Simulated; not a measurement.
**CH3ClFGa (SMILES [CH3][Ga]([F])[Cl]): density, localisation and related maps**

```xyz
7

C     0.7060   -1.0503    0.4299
Cl    0.6306    2.5838    0.6327
F    -1.1519    0.8215   -1.4161
Ga    0.0466    0.6783   -0.1476
H     0.9730   -1.6556   -0.4481
H    -0.0918   -1.5717    0.9797
H     1.5798   -0.9346    1.0842
```

Geometry: PBE0-D3(BJ)/def2-SVP.

The calculation used an electronic-structure code, isolated molecule in a Gaussian basis; Kohn-Sham density functional theory, functional PBE0.

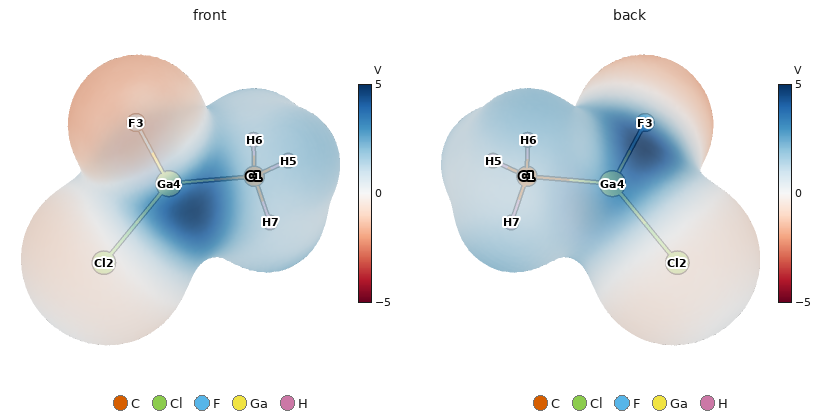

Figure 1. The electrostatic potential painted on the density surface at 0.004 e/bohr³, seen from the front and from behind; the colour scale runs from red (negative) to blue (positive).

Which sites attract a positive test charge, and which a negative one?

Answer. A positive charge is drawn to the negative regions and a negative charge to the positive ones. The most negative region (about −1.6 V, or −37 kcal/mol for a unit charge) lies over F3, the most positive (about +4.8 V, or +111 kcal/mol for a unit charge) over Ga4.

How polar is the molecule by this calculation?

Answer. Its dipole moment is 3.20 D.

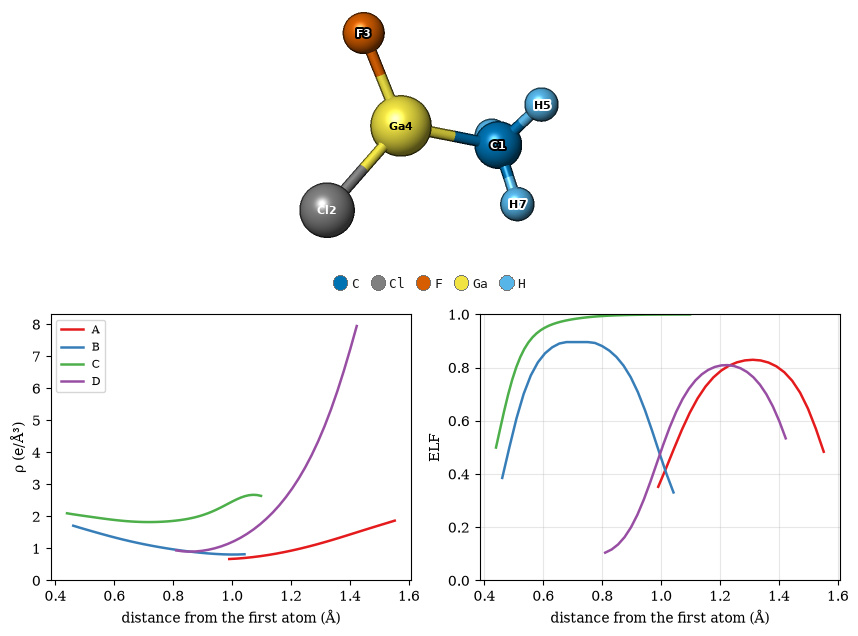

Figure 2. Electron density and ELF along straight lines between neighbouring atoms. The curves leave out the atomic cores. The structure is drawn too.

Which curve belongs to which contact (C–Ga, C–H, Ga–Cl and Ga–F)? The first atom named is at distance zero.

Answer. Curve A: Ga–Cl (2.14 Å): ρ at the midpoint is about 0.73 e/Å³; the ELF peaks at about 0.85 in the valence shell of Cl, 0.8 Å from its nucleus, and is about 0.55 at the midpoint. Curve B: C–Ga (1.94 Å): the density is about 0.82 e/Å³ at the midpoint; the ELF peaks at about 0.90 in the valence shell of C, 0.7 Å from its nucleus, and is about 0.55 at the midpoint. Curve C: C–H (1.10 Å): the density is about 2 e/Å³ at the midpoint; the ELF climbs to about 1 towards the hydrogen, as it does in any bond to H (an ordinary covalent bond to hydrogen). Curve D: Ga–F (1.75 Å): ρ at the midpoint is about 0.91 e/Å³; the ELF peaks at about 0.80 in the valence shell of F, 0.5 Å from its nucleus, and is about 0.15 at the midpoint.

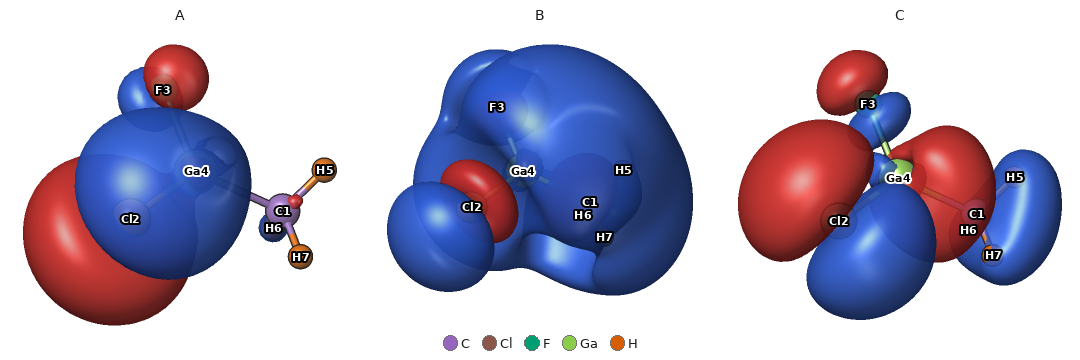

Figure 3. Three frontier orbitals at ±0.04 Å⁻³ᐟ² (blue and red are the two phases), in no order.

Which picture is the HOMO−1, the HOMO and the LUMO?

Answer. A is the HOMO−1 (−9.41 eV). It lies mainly on Cl2 (about 90 %) and Ga4 (about 10 %); largely a lone pair of Cl2. C is the HOMO (−9.03 eV). By Hirshfeld shares it lies mainly on Cl2 (about 65 %), C1 (about 15 %) and Ga4 (about 10 %); largely a lone pair of Cl2. B is the LUMO (−1.08 eV). By Hirshfeld shares it lies mainly on Ga4 (about 50 %), Cl2 (about 15 %), C1 (about 15 %) and F3 (about 5 %).

What is the HOMO–LUMO gap?

Answer. 7.95 eV between the orbital energies.

Timing: the run behind this (7 atoms in its input) took 6.9 s of wall time on 2 threads of Arm Neoverse V1. Launch command: `dft run input.yaml --threads 2 --pin off --max-ram 4350MiB --events-out events.jsonl --progress --plain --runs-dir runs`. The host was shared with other jobs. The program was a development build.
